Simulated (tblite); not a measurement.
**Geometry relaxation, with input and output: C₆H₁₁NSi**

The run: geometry relaxation of C₆H₁₁NSi. Method and program: GFN2-xTB geometry optimisation, gas phase (tblite 0.8.0).

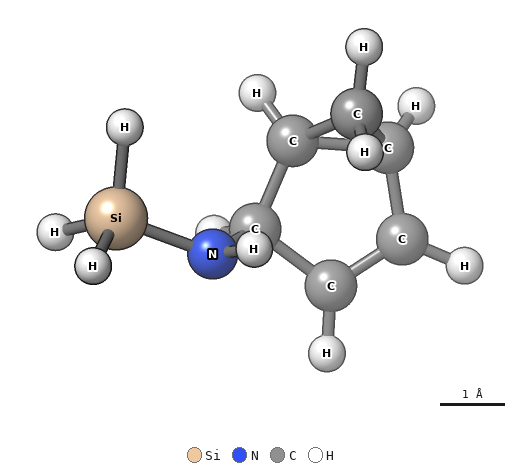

**Figure 1.** The starting structure (ball-and-stick view, seen at a tilt). Bond lengths as drawn: C–C 1.35 to 1.53 Å, C–H 1.07 to 1.09 Å, C–N 1.43 Å, H–N 1.03 Å, H–Si 1.48 Å and N–Si 1.71 Å.

Input:
```
{"job": {"xc": "GFN2-xTB", "basis": "xTB", "kind": "relax"}, "charge": 0, "multiplicity": 1}
Si     2.793100    -0.036400     0.127100
N      1.209300     0.514700     0.451500
C      0.205100     0.787900    -0.527700
C     -0.976900     1.511700     0.094600
C     -2.108500     0.805400    -0.091400
C     -1.910000    -0.432300    -0.864800
C     -1.085200    -1.547100    -0.292500
C     -0.399400    -0.475300    -1.111000
H      2.683300    -1.399100    -0.437100
H      3.524000    -0.069000     1.410300
H      3.402400     0.894000    -0.843300
H      0.803600    -0.085100     1.180200
H      0.579300     1.429600    -1.326600
H     -0.894000     2.440100     0.631100
H     -3.084900     1.122000     0.262000
H     -2.575500    -0.622500    -1.679700
H     -1.193500    -2.530100    -0.730000
H     -0.928800    -1.582800     0.782800
H     -0.053200    -0.716500    -2.102500
```

The first line tells a small driver script what to run in tblite; the rest is the geometry in Å.

Run on 1 CPU thread, shared host.

Launched with:
```bash
OMP_NUM_THREADS=1 python <driver script> task.json out
```

What the program printed:
```
step      E/eV     max force
  0    -627.96159    1.628
  1    -628.03663    1.135
  2    -628.07282    0.485
  3    -628.10636    0.427
  4    -628.14047    0.362
  5    -628.16664    0.416
  6    -628.18666    0.347
  7    -628.20345    0.246
  8    -628.21731    0.232
  9    -628.22849    0.256
 10    -628.23545    0.195
 11    -628.23932    0.158
 12    -628.24223    0.165
 13    -628.24556    0.174
 14    -628.24925    0.200
 15    -628.25238    0.144
 16    -628.25411    0.074
 17    -628.25496    0.077
 18    -628.25557    0.058
 19    -628.25608    0.047
 20    -628.25650    0.048
 21    -628.25686    0.045
 22    -628.25715    0.043
 23    -628.25736    0.029
 24    -628.25752    0.036
 25    -628.25768    0.037
 26    -628.25788    0.044
 27    -628.25810    0.040
 28    -628.25830    0.033
 29    -628.25851    0.035
 30    -628.25877    0.049
 31    -628.25913    0.057
 32    -628.25955    0.050
 33    -628.25996    0.050
 34    -628.26029    0.040
 35    -628.26054    0.034
 36    -628.26074    0.028
 37    -628.26091    0.035
 38    -628.26110    0.039
 39    -628.26132    0.042
 40    -628.26154    0.039
 41    -628.26171    0.027
 42    -628.26182    0.028
 43    -628.26192    0.032
 44    -628.26203    0.033
 45    -628.26215    0.029
 46    -628.26226    0.025
 47    -628.26237    0.029
 48    -628.26250    0.031
 49    -628.26262    0.031
 50    -628.26273    0.027
 51    -628.26282    0.023
 52    -628.26292    0.028
 53    -628.26303    0.026
 54    -628.26310    0.023
 55    -628.26313    0.014
 56    -628.26316    0.016
 57    -628.26320    0.016
 58    -628.26324    0.016
 59    -628.26328    0.015
 60    -628.26331    0.012
 61    -628.26333    0.013
 62    -628.26337    0.015
 63    -628.26340    0.016
 64    -628.26345    0.017
 65    -628.26350    0.020
 66    -628.26358    0.027
 67    -628.26369    0.027
 68    -628.26385    0.036
 69    -628.26401    0.033
 70    -628.26416    0.041
 71    -628.26433    0.039
 72    -628.26452    0.031
 73    -628.26472    0.032
 74    -628.26484    0.024
 75    -628.26494    0.027
 76    -628.26507    0.028
 77    -628.26522    0.027
 78    -628.26536    0.021
 79    -628.26544    0.017
 80    -628.26549    0.018
 81    -628.26555    0.018
 82    -628.26565    0.026
 83    -628.26578    0.032
 84    -628.26590    0.028
 85    -628.26597    0.017
 86    -628.26599    0.010
 87    -628.26601    0.010
 88    -628.26604    0.011
 89    -628.26606    0.011
 90    -628.26608    0.010
 91    -628.26610    0.011
 92    -628.26612    0.011
 93    -628.26614    0.012
 94    -628.26617    0.011
 95    -628.26618    0.012
 96    -628.26619    0.010
 97    -628.26620    0.009
 98    -628.26621    0.008
 99    -628.26622    0.010
100    -628.26623    0.009
101    -628.26623    0.005
102    -628.26623    0.003
103    -628.26623    0.003
104    -628.26624    0.004
105    -628.26624    0.003
```

Trajectory as extended XYZ (Å, eV, eV/Å), 12 frames, from step=0 to step=105:
```
19
Properties=species:S:1:pos:R:3:forces:R:3 step=0 energy=-627.96159
Si    2.7931   -0.0364    0.1271    0.5710  -0.1530  -0.3830
N     1.2093    0.5147    0.4515    0.0860  -0.1430   1.0650
C     0.2051    0.7879   -0.5277   -0.5130   0.1360   0.4130
C    -0.9769    1.5117    0.0946   -1.1230  -1.1570  -0.2250
C    -2.1085    0.8054   -0.0914    0.3910   0.9480   0.6680
C    -1.9100   -0.4323   -0.8648    0.7750   0.2310  -0.3310
C    -1.0852   -1.5471   -0.2925    0.3660   0.5560   0.3570
C    -0.3994   -0.4753   -1.1110   -1.0520  -0.2350  -0.6390
H     2.6833   -1.3991   -0.4371    0.3200   0.0540  -0.0260
H     3.5240   -0.0690    1.4103   -0.2120   0.0320  -0.2280
H     3.4024    0.8940   -0.8433   -0.1180  -0.1750   0.1730
H     0.8036   -0.0851    1.1802   -0.0220   0.5700  -0.2300
H     0.5793    1.4296   -1.3266    0.4860  -0.1250  -0.0510
H    -0.8940    2.4401    0.6311    0.1220  -0.0980  -0.0240
H    -3.0849    1.1220    0.2620    0.1710  -0.1290  -0.1280
H    -2.5755   -0.6225   -1.6797   -0.4440  -0.2270  -0.1360
H    -1.1935   -2.5301   -0.7300    0.0690   0.1150  -0.0690
H    -0.9288   -1.5828    0.7828   -0.0170   0.1080  -0.1710
H    -0.0532   -0.7165   -2.1025    0.1450  -0.3070  -0.0360
19
Properties=species:S:1:pos:R:3:forces:R:3 step=9 energy=-628.22849
Si    2.7768   -0.0631    0.0947    0.1570  -0.0920  -0.0050
N     1.1937    0.4816    0.4900    0.1160  -0.0670  -0.0100
C     0.1918    0.7670   -0.5130    0.0140   0.0120   0.0390
C    -0.9987    1.4592    0.1095    0.0190   0.1270  -0.0550
C    -2.1372    0.8140   -0.1012    0.0200  -0.0840  -0.0400
C    -1.9244   -0.4045   -0.9241    0.0060   0.0970  -0.0680
C    -1.0802   -1.4775   -0.3003    0.0250  -0.0770  -0.0020
C    -0.4334   -0.4589   -1.1790   -0.1590   0.1610  -0.1190
H     2.8120   -1.4203   -0.4854    0.0520   0.0830  -0.0240
H     3.4879   -0.0633    1.3743   -0.0450  -0.0060  -0.0130
H     3.3812    0.8856   -0.8482   -0.1460  -0.0450   0.0420
H     0.7778    0.0198    1.2859   -0.0470   0.0610   0.0720
H     0.6897    1.3994   -1.2601   -0.1270  -0.0110  -0.0020
H    -0.8649    2.3751    0.6610   -0.0180  -0.1000   0.0670
H    -3.1144    1.0977    0.2575    0.0810   0.0060  -0.0580
H    -2.6818   -0.6771   -1.6473    0.0930   0.0150   0.0000
H    -1.1684   -2.4625   -0.7264   -0.0430  -0.1820   0.0630
H    -0.9051   -1.4720    0.7600    0.0060   0.0580   0.1800
H    -0.0124   -0.7907   -2.1148   -0.0030   0.0440  -0.0660
19
Properties=species:S:1:pos:R:3:forces:R:3 step=19 energy=-628.25608
Si    2.7840   -0.0890    0.0975   -0.0020   0.0070  -0.0070
N     1.1988    0.4507    0.4821    0.0260   0.0110   0.0020
C     0.1938    0.7568   -0.5125    0.0280  -0.0020   0.0280
C    -0.9933    1.4453    0.1189   -0.0030   0.0080  -0.0440
C    -2.1336    0.8121   -0.1171    0.0080   0.0020   0.0040
C    -1.9218   -0.4003   -0.9423   -0.0200  -0.0220   0.0130
C    -1.0788   -1.4705   -0.2987    0.0000   0.0160  -0.0030
C    -0.4389   -0.4577   -1.1972   -0.0010   0.0370   0.0030
H     2.8740   -1.4241   -0.5193    0.0050   0.0150   0.0240
H     3.4778   -0.0747    1.3853   -0.0130  -0.0240  -0.0320
H     3.3178    0.8882   -0.8512    0.0000   0.0150  -0.0030
H     0.7761    0.0779    1.3201    0.0130  -0.0060  -0.0140
H     0.6770    1.4004   -1.2594   -0.0320  -0.0220   0.0270
H    -0.8634    2.3349    0.7095    0.0180  -0.0180   0.0270
H    -3.1079    1.1070    0.2316   -0.0240   0.0020  -0.0120
H    -2.6714   -0.6808   -1.6662    0.0050  -0.0020  -0.0380
H    -1.1772   -2.4794   -0.6709   -0.0090  -0.0030  -0.0050
H    -0.9008   -1.4156    0.7647    0.0010   0.0180   0.0160
H    -0.0220   -0.7719   -2.1417   -0.0010  -0.0310   0.0130
19
Properties=species:S:1:pos:R:3:forces:R:3 step=28 energy=-628.25830
Si    2.7872   -0.0825    0.0889    0.0020  -0.0100   0.0040
N     1.2031    0.4546    0.4819    0.0180  -0.0020   0.0010
C     0.1922    0.7553   -0.5081    0.0250  -0.0040   0.0110
C    -0.9960    1.4425    0.1223    0.0080  -0.0230  -0.0010
C    -2.1373    0.8147   -0.1246    0.0060   0.0080  -0.0030
C    -1.9221   -0.3977   -0.9492   -0.0110  -0.0190   0.0130
C    -1.0849   -1.4654   -0.2931   -0.0010  -0.0020   0.0040
C    -0.4379   -0.4591   -1.1930    0.0060   0.0030   0.0090
H     2.8812   -1.4218   -0.5171   -0.0030   0.0210  -0.0200
H     3.4787   -0.0909    1.3772    0.0040   0.0150  -0.0150
H     3.3138    0.9024   -0.8569    0.0000  -0.0130   0.0130
H     0.7887    0.0733    1.3206   -0.0030   0.0050  -0.0270
H     0.6667    1.4005   -1.2580    0.0030  -0.0010   0.0150
H    -0.8585    2.3198    0.7299   -0.0160  -0.0050  -0.0050
H    -3.1143    1.1103    0.2166   -0.0130   0.0050  -0.0050
H    -2.6609   -0.6802   -1.6836   -0.0130   0.0030  -0.0080
H    -1.1811   -2.4770   -0.6583   -0.0120  -0.0060  -0.0090
H    -0.9088   -1.4033    0.7705   -0.0240   0.0190   0.0120
H    -0.0196   -0.7861   -2.1326    0.0220   0.0060   0.0100
19
Properties=species:S:1:pos:R:3:forces:R:3 step=38 energy=-628.26110
Si    2.7989   -0.0757    0.0743   -0.0020   0.0030  -0.0070
N     1.2166    0.4567    0.4857    0.0010  -0.0200   0.0120
C     0.1935    0.7511   -0.4926    0.0070  -0.0170   0.0030
C    -1.0008    1.4302    0.1350    0.0110  -0.0010   0.0110
C    -2.1422    0.8160   -0.1428   -0.0040   0.0350  -0.0160
C    -1.9201   -0.3949   -0.9669   -0.0090  -0.0050   0.0170
C    -1.1059   -1.4594   -0.2788    0.0140  -0.0040   0.0010
C    -0.4308   -0.4667   -1.1754    0.0020  -0.0240   0.0100
H     2.8852   -1.4052   -0.5559    0.0030   0.0300   0.0000
H     3.5017   -0.0952    1.3568   -0.0070   0.0020  -0.0260
H     3.3231    0.9206   -0.8612   -0.0100  -0.0100   0.0120
H     0.8088    0.0517    1.3161    0.0030   0.0000   0.0140
H     0.6554    1.4025   -1.2450    0.0110  -0.0020   0.0010
H    -0.8717    2.2975    0.7577   -0.0020   0.0190  -0.0080
H    -3.1232    1.1201    0.1787   -0.0140  -0.0040   0.0050
H    -2.6496   -0.6767   -1.7106    0.0050   0.0030  -0.0200
H    -1.1989   -2.4752   -0.6339    0.0020   0.0070   0.0060
H    -0.9637   -1.3788    0.7893   -0.0030  -0.0120  -0.0130
H     0.0140   -0.8095   -2.0971   -0.0080   0.0010  -0.0020
19
Properties=species:S:1:pos:R:3:forces:R:3 step=47 energy=-628.26237
Si    2.8016   -0.0683    0.0649    0.0080  -0.0010  -0.0010
N     1.2195    0.4461    0.4967    0.0070   0.0110   0.0180
C     0.1945    0.7420   -0.4778    0.0080  -0.0010  -0.0090
C    -1.0021    1.4268    0.1397    0.0100   0.0080   0.0010
C    -2.1444    0.8219   -0.1550   -0.0040   0.0060   0.0050
C    -1.9186   -0.3929   -0.9726   -0.0100  -0.0070   0.0090
C    -1.1193   -1.4596   -0.2701    0.0120  -0.0110  -0.0070
C    -0.4280   -0.4744   -1.1622    0.0010  -0.0170   0.0030
H     2.8905   -1.3859   -0.5863    0.0020   0.0020  -0.0020
H     3.5167   -0.0968    1.3386    0.0030  -0.0040   0.0000
H     3.3185    0.9376   -0.8637   -0.0200   0.0100   0.0080
H     0.8194    0.0393    1.3295   -0.0010  -0.0110   0.0120
H     0.6598    1.3915   -1.2290    0.0080   0.0150  -0.0240
H    -0.8770    2.2984    0.7573    0.0050   0.0060   0.0040
H    -3.1280    1.1281    0.1568   -0.0050   0.0100  -0.0040
H    -2.6342   -0.6697   -1.7314   -0.0180  -0.0080   0.0030
H    -1.2111   -2.4764   -0.6220   -0.0080  -0.0020  -0.0020
H    -0.9897   -1.3767    0.7995   -0.0050   0.0000  -0.0180
H     0.0222   -0.8216   -2.0795    0.0070  -0.0050   0.0040
19
Properties=species:S:1:pos:R:3:forces:R:3 step=57 energy=-628.26320
Si    2.8033   -0.0611    0.0624    0.0140   0.0020  -0.0040
N     1.2214    0.4422    0.5078    0.0010  -0.0070   0.0000
C     0.1981    0.7350   -0.4696   -0.0050  -0.0070  -0.0110
C    -0.9987    1.4269    0.1389    0.0000   0.0040   0.0020
C    -2.1420    0.8269   -0.1618   -0.0070  -0.0030  -0.0010
C    -1.9177   -0.3925   -0.9738   -0.0050  -0.0010   0.0040
C    -1.1281   -1.4636   -0.2668    0.0060   0.0000   0.0020
C    -0.4256   -0.4821   -1.1542   -0.0050  -0.0130   0.0040
H     2.8955   -1.3695   -0.6067    0.0030   0.0020  -0.0020
H     3.5315   -0.1037    1.3281   -0.0020   0.0030   0.0010
H     3.2957    0.9637   -0.8585    0.0030   0.0040   0.0060
H     0.8248    0.0259    1.3378   -0.0140  -0.0070   0.0030
H     0.6664    1.3807   -1.2229    0.0040   0.0070  -0.0110
H    -0.8738    2.3017    0.7524    0.0060  -0.0010   0.0020
H    -3.1267    1.1422    0.1381    0.0020   0.0020   0.0010
H    -2.6333   -0.6681   -1.7337    0.0020   0.0010  -0.0010
H    -1.2253   -2.4799   -0.6204    0.0000   0.0140   0.0050
H    -1.0055   -1.3820    0.8035   -0.0010  -0.0010  -0.0080
H     0.0304   -0.8335   -2.0673   -0.0030   0.0030   0.0060
19
Properties=species:S:1:pos:R:3:forces:R:3 step=66 energy=-628.26358
Si    2.8062   -0.0548    0.0626    0.0150   0.0040  -0.0010
N     1.2192    0.4313    0.5078    0.0050   0.0150   0.0060
C     0.1996    0.7299   -0.4711   -0.0120  -0.0160  -0.0090
C    -0.9948    1.4265    0.1366   -0.0010   0.0100   0.0030
C    -2.1407    0.8311   -0.1635   -0.0040  -0.0080  -0.0130
C    -1.9196   -0.3910   -0.9729   -0.0070  -0.0080  -0.0040
C    -1.1341   -1.4633   -0.2631    0.0020  -0.0030   0.0070
C    -0.4280   -0.4861   -1.1522   -0.0050  -0.0260  -0.0020
H     2.9078   -1.3553   -0.6203    0.0060   0.0040  -0.0010
H     3.5354   -0.1026    1.3274   -0.0070  -0.0020   0.0050
H     3.2927    0.9850   -0.8452    0.0010  -0.0030   0.0060
H     0.8166    0.0090    1.3316    0.0120  -0.0140   0.0080
H     0.6711    1.3722   -1.2257   -0.0010   0.0050   0.0000
H    -0.8646    2.2993    0.7515   -0.0020   0.0110   0.0010
H    -3.1251    1.1516    0.1330    0.0160  -0.0050   0.0050
H    -2.6336   -0.6679   -1.7334   -0.0130   0.0080  -0.0030
H    -1.2343   -2.4800   -0.6150   -0.0010   0.0170   0.0050
H    -1.0122   -1.3812    0.8071   -0.0020   0.0030  -0.0010
H     0.0286   -0.8442   -2.0620   -0.0040   0.0080  -0.0130
19
Properties=species:S:1:pos:R:3:forces:R:3 step=76 energy=-628.26507
Si    2.8267   -0.0201    0.0688    0.0250   0.0020  -0.0040
N     1.2166    0.3915    0.5039    0.0090   0.0030  -0.0110
C     0.2055    0.7008   -0.4798   -0.0200  -0.0080  -0.0070
C    -0.9769    1.4224    0.1219   -0.0160   0.0150   0.0170
C    -2.1330    0.8451   -0.1731   -0.0120  -0.0130   0.0000
C    -1.9337   -0.3873   -0.9719   -0.0080  -0.0100   0.0100
C    -1.1647   -1.4630   -0.2485   -0.0060  -0.0060  -0.0010
C    -0.4438   -0.5093   -1.1513   -0.0110  -0.0190  -0.0030
H     2.9804   -1.2821   -0.6739    0.0150   0.0000   0.0020
H     3.5314   -0.1023    1.3456   -0.0030  -0.0070  -0.0020
H     3.2950    1.0766   -0.7800    0.0030  -0.0050   0.0090
H     0.8156   -0.0825    1.3003    0.0020   0.0110   0.0030
H     0.6886    1.3318   -1.2359    0.0030   0.0000  -0.0040
H    -0.8323    2.2962    0.7310    0.0060   0.0260   0.0090
H    -3.1105    1.1821    0.1268    0.0030   0.0040  -0.0060
H    -2.6556   -0.6584   -1.7278    0.0110  -0.0020   0.0060
H    -1.2806   -2.4836   -0.5834   -0.0040   0.0140  -0.0020
H    -1.0407   -1.3646    0.8206   -0.0080  -0.0080  -0.0150
H     0.0020   -0.8839   -2.0599    0.0110   0.0030  -0.0010
19
Properties=species:S:1:pos:R:3:forces:R:3 step=85 energy=-628.26597
Si    2.8446   -0.0015    0.0705    0.0030   0.0040   0.0040
N     1.2210    0.3697    0.4927    0.0000   0.0020  -0.0010
C     0.2052    0.6847   -0.4842   -0.0040  -0.0110  -0.0120
C    -0.9696    1.4207    0.1182    0.0000   0.0030  -0.0080
C    -2.1310    0.8529   -0.1753   -0.0070  -0.0040   0.0070
C    -1.9451   -0.3862   -0.9670    0.0030   0.0060  -0.0040
C    -1.1866   -1.4671   -0.2415    0.0000  -0.0020   0.0020
C    -0.4567   -0.5234   -1.1479    0.0010  -0.0140   0.0000
H     3.0439   -1.2398   -0.7017   -0.0060   0.0090  -0.0010
H     3.5271   -0.1107    1.3575   -0.0010   0.0010   0.0000
H     3.3074    1.1283   -0.7368    0.0010  -0.0060   0.0030
H     0.8234   -0.1171    1.2829    0.0060   0.0050   0.0090
H     0.6878    1.3087   -1.2463    0.0050   0.0020  -0.0040
H    -0.8164    2.3014    0.7166    0.0020  -0.0090   0.0050
H    -3.1054    1.2023    0.1196   -0.0060   0.0060   0.0030
H    -2.6691   -0.6540   -1.7218    0.0010   0.0040   0.0030
H    -1.3155   -2.4866   -0.5741    0.0040   0.0080  -0.0030
H    -1.0615   -1.3679    0.8270   -0.0030  -0.0030  -0.0010
H    -0.0133   -0.9051   -2.0550   -0.0010  -0.0010  -0.0010
19
Properties=species:S:1:pos:R:3:forces:R:3 step=95 energy=-628.26618
Si    2.8495    0.0068    0.0731    0.0020   0.0010  -0.0020
N     1.2218    0.3643    0.4901    0.0020  -0.0010   0.0010
C     0.2059    0.6773   -0.4873    0.0030  -0.0010   0.0010
C    -0.9656    1.4187    0.1149   -0.0010   0.0000  -0.0020
C    -2.1298    0.8551   -0.1759    0.0010  -0.0010   0.0020
C    -1.9492   -0.3857   -0.9666    0.0040   0.0020   0.0000
C    -1.1946   -1.4690   -0.2400   -0.0120   0.0000   0.0000
C    -0.4611   -0.5297   -1.1473    0.0050  -0.0060   0.0000
H     3.0570   -1.2207   -0.7133   -0.0030  -0.0030   0.0010
H     3.5268   -0.1118    1.3621   -0.0020   0.0000  -0.0030
H     3.3126    1.1445   -0.7224    0.0010   0.0040   0.0030
H     0.8272   -0.1201    1.2831   -0.0030   0.0030   0.0010
H     0.6905    1.2974   -1.2517   -0.0030   0.0020  -0.0020
H    -0.8074    2.2970    0.7154    0.0000   0.0000  -0.0010
H    -3.1024    1.2104    0.1186    0.0000  -0.0020   0.0030
H    -2.6750   -0.6507   -1.7207    0.0060   0.0010   0.0040
H    -1.3259   -2.4875   -0.5741   -0.0030  -0.0020   0.0020
H    -1.0701   -1.3712    0.8287    0.0000   0.0010  -0.0020
H    -0.0202   -0.9158   -2.0534    0.0030   0.0010  -0.0080
19
Properties=species:S:1:pos:R:3:forces:R:3 step=105 energy=-628.26624
Si    2.8505    0.0084    0.0728   -0.0010  -0.0010   0.0000
N     1.2226    0.3647    0.4894    0.0010   0.0000   0.0000
C     0.2064    0.6757   -0.4880    0.0010   0.0020   0.0010
C    -0.9645    1.4178    0.1147    0.0000   0.0000  -0.0010
C    -2.1290    0.8548   -0.1756    0.0000   0.0010   0.0000
C    -1.9490   -0.3855   -0.9670   -0.0010   0.0000   0.0010
C    -1.1967   -1.4700   -0.2403   -0.0030   0.0010   0.0000
C    -0.4610   -0.5318   -1.1472    0.0000   0.0010   0.0000
H     3.0562   -1.2187   -0.7146    0.0000   0.0010   0.0000
H     3.5265   -0.1119    1.3621    0.0010  -0.0010   0.0000
H     3.3152    1.1481   -0.7190    0.0000   0.0000   0.0010
H     0.8280   -0.1163    1.2846    0.0000   0.0010  -0.0010
H     0.6896    1.2955   -1.2535    0.0000   0.0000   0.0000
H    -0.8053    2.2957    0.7155    0.0000   0.0000  -0.0010
H    -3.1013    1.2098    0.1202   -0.0010  -0.0020   0.0010
H    -2.6745   -0.6493   -1.7215    0.0000   0.0000  -0.0010
H    -1.3305   -2.4885   -0.5738    0.0010  -0.0010  -0.0010
H    -1.0724   -1.3720    0.8283    0.0010   0.0000   0.0010
H    -0.0205   -0.9172   -2.0540    0.0010  -0.0010  -0.0010
```

Results in brief:

- outcome: converged
- total energy: −628.2662 eV
- wall time: 0.64 s
- peak memory: 0.18 GiB

Hardware: one thread of Intel Xeon 6975P-C. The machine was shared with other jobs.
